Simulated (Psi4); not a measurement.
# Geometry relaxation, with input and output: Cl2 (part 1 of 3)

System: Cl2, SMILES ClCl.
Method: PBEh-3c/def2-mSVP, RKS (Psi4 1.11).

The geometry comes from this level: UFF from SMILES.

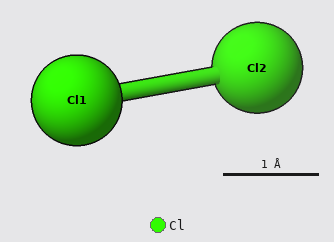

Fig. 1: The starting structure (ball-and-stick view, seen at a tilt; atoms are numbered from 1 in the order of the input). Bond lengths as drawn: Cl–Cl 2.09 Å.

Input file (calc.py)
```python
import psi4
from rdkit import Chem
from rdkit.Chem import AllChem

psi4.set_memory(1600000000)
psi4.set_num_threads(1)
psi4.set_output_file('psi4.out', False)

rd = Chem.AddHs(Chem.MolFromSmiles('ClCl'))
AllChem.EmbedMolecule(rd, randomSeed=769)
AllChem.UFFOptimizeMolecule(rd, maxIters=2000)
atoms = '\n'.join(Chem.MolToXYZBlock(rd).splitlines()[2:])
mol = psi4.geometry('0 1\n' + atoms + '')

psi4.set_options({
    'geom_maxiter': 60,
})

energy_value = psi4.optimize("pbeh-3c")
print(f'pbeh-3c energy: {energy_value:.10f} Eh')
mol.save_xyz_file('final.xyz', False)
```

Hardware: 1 thread of Intel Xeon (Granite Rapids), 12 GiB of memory available, shared host.

Run as:
```bash
python calc.py
```

Output
```
Psi4 1.11 release

gradient() will perform analytic gradient computation.

   => Loading Basis Set <=

    Name: DEF2-MSVP
    Role: ORBITAL
    Keyword: BASIS

   => PBEH3C: Empirical Dispersion <=

        s6 =       1.000000
        s8 =       0.000000
        a1 =       0.486000
        a2 =       4.500000

         ---------------------------------------------------------
                                   SCF
                              RKS Reference
                        1 Threads,   1525 MiB Core
         ---------------------------------------------------------

  ==> Geometry <==

    Molecular point group: d2h
    Full point group: D_inf_h

    Geometry (in Angstrom), charge = 0, multiplicity = 1:

       Center              X                  Y                   Z               Mass
    ------------   -----------------  -----------------  -----------------  -----------------
         CL           1.044000000000     0.000000000000     0.000000000000    34.968852682000
         CL          -1.044000000000    -0.000000000000     0.000000000000    34.968852682000

  Running in d2h symmetry.

  Rotational constants: A = ************  B =      0.22115  C =      0.22115 [cm^-1]
  Rotational constants: A = ************  B =   6629.86710  C =   6629.86710 [MHz]
  Nuclear repulsion =   73.243397453845759

  Charge       = 0
  Multiplicity = 1
  Electrons    = 34
  Nalpha       = 17
  Nbeta        = 17

  ==> Algorithm <==

  SCF Algorithm Type is DF.
  DIIS enabled.
  MOM disabled.
  Fractional occupation disabled.
  Guess Type is SAD.
  Energy threshold   = 1.00e-08
  Density threshold  = 1.00e-08
  Integral threshold = 1.00e-12

  ==> Primary Basis <==

  Basis Set: DEF2-MSVP
    Blend: DEF2-MSVP
    Number of shells: 16
    Number of basis functions: 36
    Number of Cartesian functions: 38
    Spherical Harmonics?: true
    Max angular momentum: 2

  ==> DFT Potential <==

   => LibXC <=

    Version 7.1.2

   => Composite Functional: PBEH3C <=

    PBE Hybrid based 3C composite method with a small basis set, gCP and D3(BJ)

    Deriv               =              1
    GGA                 =           TRUE
    Meta                =          FALSE

    Exchange Hybrid     =           TRUE
    MP2 Hybrid          =          FALSE

   => Exchange Functionals <=

    0.5800     XC_GGA_X_PBE

   => Exact (HF) Exchange <=

    0.4200               HF

   => Correlation Functionals <=

    1.0000     XC_GGA_C_PBE

   => LibXC Density Thresholds  <==

    XC_GGA_C_PBE:  1.00E-12
    XC_GGA_X_PBE:  1.00E-15

   => Molecular Quadrature <=

    Radial Scheme          =       TREUTLER
    Pruning Scheme         =           NONE
    Nuclear Scheme         =       TREUTLER

    Blocking Scheme        =         OCTREE
    BS radius alpha        =              1
    Pruning alpha          =              1
    Radial Points          =             75
    Spherical Points       =            302
    Total Points           =          39140
    Total Blocks           =            366
    Max Points             =            256
    Max Functions          =             35
    Weights Tolerance      =       1.00E-15

   => Loading Basis Set <=

    Name: (DEF2-MSVP AUX)
    Role: JKFIT
    Keyword: DF_BASIS_SCF

  ==> Integral Setup <==

  DFHelper Memory: AOs need 0.003 GiB; user supplied 1.083 GiB.
  SCF_SUBTYPE=INCORE selected. In-core MEM_DF algorithm will be used.
  Using in-core AOs.

  ==> MemDFJK: Density-Fitted J/K Matrices <==

    J tasked:                   Yes
    K tasked:                   Yes
    wK tasked:                   No
    Memory [MiB]:              1109
    Algorithm:                 Core
    Schwarz Cutoff:           1E-12
    Mask sparsity (%):       1.3889
    Fitting Condition:        1E-10

   => Auxiliary Basis Set <=

  Basis Set: (DEF2-MSVP AUX)
    Blend: DEF2-UNIVERSAL-JKFIT
    Number of shells: 76
    Number of basis functions: 256
    Number of Cartesian functions: 310
    Spherical Harmonics?: true
    Max angular momentum: 4

  Cached 100.0% of DFT collocation blocks in 0.035 [GiB].

  Minimum eigenvalue in the overlap matrix is 5.9793952287E-02.
  Reciprocal condition number of the overlap matrix is 2.3734916477E-02.
    Using symmetric orthogonalization.

  ==> Pre-Iterations <==

  SCF Guess: Superposition of Atomic Densities via on-the-fly atomic UHF (no occupation information).

   -------------------------
    Irrep   Nso     Nmo
   -------------------------
     Ag         9       9
     B1g        4       4
     B2g        4       4
     B3g        1       1
     Au         1       1
     B1u        4       4
     B2u        4       4
     B3u        9       9
   -------------------------
    Total      36      36
   -------------------------

  ==> Iterations <==

                           Total Energy        Delta E     RMS |[F,P]|

   @DF-RKS iter SAD:  -919.17281136515885   -9.19173e+02   0.00000e+00
   @DF-RKS iter   1:  -919.35030465122145   -1.77493e-01   8.02569e-03 DIIS/ADIIS
   @DF-RKS iter   2:  -919.35539004810596   -5.08540e-03   3.70310e-03 DIIS/ADIIS
   @DF-RKS iter   3:  -919.35690054113797   -1.51049e-03   6.04617e-04 DIIS/ADIIS
   @DF-RKS iter   4:  -919.35694254347254   -4.20023e-05   1.05165e-04 DIIS/ADIIS
   @DF-RKS iter   5:  -919.35694370765793   -1.16419e-06   4.04563e-06 DIIS
   @DF-RKS iter   6:  -919.35694371070326   -3.04533e-09   3.19137e-07 DIIS
   @DF-RKS iter   7:  -919.35694371071793   -1.46656e-11   2.23849e-08 DIIS
   @DF-RKS iter   8:  -919.35694371071850   -5.68434e-13   1.23646e-09 DIIS
  Energy and wave function converged.

  ==> Post-Iterations <==

   Electrons on quadrature grid:
      Ntotal   =   33.9999973983 ; deviation = -2.602e-06

    Orbital Energies [Eh]
    ---------------------

    Doubly Occupied:

       1B3u -102.361169     1Ag  -102.361126     2Ag    -9.825306
       2B3u   -9.825302     3Ag    -7.516170     3B3u   -7.516094
       1B1g   -7.502627     1B2g   -7.502627     1B2u   -7.502622
       1B1u   -7.502622     4Ag    -1.007359     4B3u   -0.856933
       5Ag    -0.510221     2B2u   -0.454842     2B1u   -0.454842
       2B1g   -0.363005     2B2g   -0.363005

    Virtual:

       5B3u   -0.116465     6Ag     0.452075     6B3u    0.553974
       7Ag     0.610804     3B1u    0.652032     3B2u    0.652032
       8Ag     0.783622     1B3g    0.783626     7B3u    0.817076
       1Au     0.817080     3B1g    0.826827     3B2g    0.826827
       8B3u    0.835446     4B2u    0.880917     4B1u    0.880917
       4B1g    1.051744     4B2g    1.051744     9Ag     1.062907
       9B3u    1.455595

    Final Occupation by Irrep:
             Ag   B1g   B2g   B3g    Au   B1u   B2u   B3u
    DOCC [     5,    2,    2,    0,    0,    2,    2,    4 ]
    NA   [     5,    2,    2,    0,    0,    2,    2,    4 ]
    NB   [     5,    2,    2,    0,    0,    2,    2,    4 ]

  @DF-RKS Final Energy:  -919.35694371071850

   => Energetics <=

    Nuclear Repulsion Energy =             73.2433974538457591
    One-Electron Energy =               -1415.5863914638134702
    Two-Electron Energy =                 455.6119776958622083
    DFT Exchange-Correlation Energy =     -32.6265818380340775
    Empirical Dispersion Energy =           0.0006544414211854
    VV10 Nonlocal Energy =                  0.0000000000000000
    Total Energy =                       -919.3569437107184967

Computation Completed

Properties will be evaluated at   0.000000,   0.000000,   0.000000 [a0]

Properties computed using the SCF density matrix

 Multipole Moments:

 ------------------------------------------------------------------------------------
     Multipole            Electronic (a.u.)      Nuclear  (a.u.)        Total (a.u.)
 ------------------------------------------------------------------------------------

 L = 1.  Multiply by 2.5417464519 to convert [e a0] to [Debye]
 Dipole X            :          0.0000000            0.0000000            0.0000000
 Dipole Y            :          0.0000000            0.0000000            0.0000000
 Dipole Z            :          0.0000000            0.0000000            0.0000000
 Magnitude           :                                                    0.0000000

 ------------------------------------------------------------------------------------

	total time  =          2 seconds =       0.03 minutes

         ------------------------------------------------------------
                                   SCF GRAD
         ------------------------------------------------------------

  ==> Geometry <==

    Molecular point group: d2h
    Full point group: D_inf_h

    Geometry (in Angstrom), charge = 0, multiplicity = 1:

       Center              X                  Y                   Z               Mass
    ------------   -----------------  -----------------  -----------------  -----------------
         CL           1.044000000000     0.000000000000     0.000000000000    34.968852682000
         CL          -1.044000000000    -0.000000000000     0.000000000000    34.968852682000

  Nuclear repulsion =   73.243397453845759

  ==> Basis Set <==

  Basis Set: DEF2-MSVP
    Blend: DEF2-MSVP
    Number of shells: 16
    Number of basis functions: 36
    Number of Cartesian functions: 38
    Spherical Harmonics?: true
    Max angular momentum: 2

  ==> DFJKGrad: Density-Fitted SCF Gradients <==

    Gradient:                    1
    J tasked:                  Yes
    K tasked:                  Yes
    wK tasked:                  No
    Integrals threads:           1
    Memory [MiB]:             1144
    Schwarz Cutoff:          1E-12
    Fitting Condition:       1E-10

   => Auxiliary Basis Set <=

  Basis Set: (DEF2-MSVP AUX)
    Blend: DEF2-UNIVERSAL-JKFIT
    Number of shells: 76
    Number of basis functions: 256
    Number of Cartesian functions: 310
    Spherical Harmonics?: true
    Max angular momentum: 4

   => Molecular Quadrature <=

    Radial Scheme          =       TREUTLER
    Pruning Scheme         =           NONE
    Nuclear Scheme         =       TREUTLER

    Blocking Scheme        =         OCTREE
    BS radius alpha        =              1
    Pruning alpha          =              1
    Radial Points          =             75
    Spherical Points       =            302
    Total Points           =          39140
    Total Blocks           =            366
    Max Points             =            256
    Max Functions          =             35
    Weights Tolerance      =       1.00E-15

  -Total Gradient:
     Atom            X                  Y                   Z
    ------   -----------------  -----------------  -----------------
       1        0.024670381545     0.000000000000     0.000000000000
       2       -0.024670381545    -0.000000000000     0.000000000000

	total time  =          0 seconds =       0.00 minutes

    			-----------------------------------------

    			 OPTKING 3.0: for geometry optimizations

    			        with contributions from

    			-----------------------------------------

	                            ===> Fragment 1 <==

	 Z (Atomic Numbers)          Masses                          Geom
	      17.000000            34.968853          1.97287407  0.00000000  0.00000000
	      17.000000            34.968853         -1.97287407 -0.00000000  0.00000000

	 - Coordinate -           - BOHR/RAD -       - ANG/DEG -
	 R(1,2)           =         3.945748           2.088000

	        --- Internal Coordinate Step in ANG or DEG, aJ/ANG or AJ/DEG ---
	-------------------------------------------------------------------------------
	           Coordinate      Previous         Force          Change          New
	           ----------      --------        ------          ------        ------
	               R(1,2)       2.08800       -0.20325       -0.04941       2.03859
	-------------------------------------------------------------------------------

	                                 ==> Convergence Check <==

	Measures of convergence in internal coordinates in au.

	Criteria marked as inactive (o), active & met (*), and active & unmet ( ).

	----------------------------------------------------------------------------------------------~
	   Step    Total Energy     Delta E     Max Force     RMS Force      Max Disp      RMS Disp   ~
	----------------------------------------------------------------------------------------------~
	  Convergence Criteria     1.00e-06 *    3.00e-04 *             o    1.20e-03 *             o~
	----------------------------------------------------------------------------------------------~
	     1    -919.35694371   -9.19e+02      2.47e-02      2.47e-02 o    9.34e-02      9.34e-02 o  ~
	----------------------------------------------------------------------------------------------

Next Geometry in Ang
	Fragment 1 (Ang)

	   Cl   1.0192937585   0.0000000000   0.0000000000
	   Cl  -1.0192937585  -0.0000000000   0.0000000000

    Structure for next step:
    Molecular point group: d2h
    Full point group: D_inf_h

    Geometry (in Angstrom), charge = 0, multiplicity = 1:

    CL           1.019293758529     0.000000000000     0.000000000000
    CL          -1.019293758529    -0.000000000000     0.000000000000

gradient() will perform analytic gradient computation.

  ==> Geometry <==

    Molecular point group: d2h
    Full point group: D_inf_h

    Geometry (in Angstrom), charge = 0, multiplicity = 1:

       Center              X                  Y                   Z               Mass
    ------------   -----------------  -----------------  -----------------  -----------------
         CL           1.019293758529     0.000000000000     0.000000000000    34.968852682000
         CL          -1.019293758529    -0.000000000000     0.000000000000    34.968852682000

  Running in d2h symmetry.

  Rotational constants: A = ************  B =      0.23200  C =      0.23200 [cm^-1]
  Rotational constants: A = ************  B =   6955.15944  C =   6955.15944 [MHz]
  Nuclear repulsion =   75.018713988943887

  Charge       = 0
  Multiplicity = 1
  Electrons    = 34
  Nalpha       = 17
  Nbeta        = 17

  ==> Algorithm <==

  SCF Algorithm Type is DF.
  DIIS enabled.
  MOM disabled.
  Fractional occupation disabled.
  Guess Type is READ.
  Energy threshold   = 1.00e-08
  Density threshold  = 1.00e-08
  Integral threshold = 1.00e-12

   => Molecular Quadrature <=

    Radial Scheme          =       TREUTLER
    Pruning Scheme         =           NONE
    Nuclear Scheme         =       TREUTLER

    Blocking Scheme        =         OCTREE
    BS radius alpha        =              1
    Pruning alpha          =              1
    Radial Points          =             75
    Spherical Points       =            302
    Total Points           =          39124
    Total Blocks           =            358
    Max Points             =            255
    Max Functions          =             35
    Weights Tolerance      =       1.00E-15

   => Loading Basis Set <=

    Name: DEF2-MSVP
    Role: ORBITAL
    Keyword: BASIS

  Reading orbitals from file scr/output.180.npy, no projection.

   => Auxiliary Basis Set <=

  Basis Set: (DEF2-MSVP AUX)
    Blend: DEF2-UNIVERSAL-JKFIT
    Number of shells: 76
    Number of basis functions: 256
    Number of Cartesian functions: 310
    Spherical Harmonics?: true
    Max angular momentum: 4

  Cached 100.0% of DFT collocation blocks in 0.035 [GiB].

  Minimum eigenvalue in the overlap matrix is 5.6917864700E-02.
  Reciprocal condition number of the overlap matrix is 2.2273759165E-02.
    Using symmetric orthogonalization.

  ==> Pre-Iterations <==
```

Run time: the Psi4 run behind this (2 atoms in its input) needed 5.7 s of wall time on one thread of Intel Xeon 6975P-C (Granite Rapids). The machine was shared, so the time is rough.
